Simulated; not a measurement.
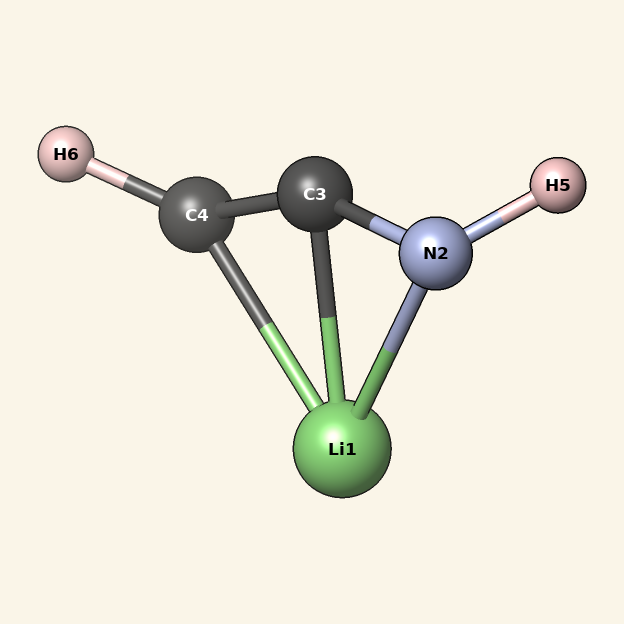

The atoms are numbered. Computed geometry: PBE-D4/def2-SVP optimisation. No frequency run is at hand to confirm it as a minimum.

Give the bond lengths.

```csv
bond,length (Å)
Li1–N2,2.004
Li1–C3,1.921
Li1–C4,2.103
N2–C3,1.298
N2–H5,1.031
C3–C4,1.284
C4–H6,1.092
```

Run time: the run behind this (6 atoms in its input) took 9 s (wall time) on 2 threads of Arm Neoverse V2. The host was shared with other jobs. The program was a development build.
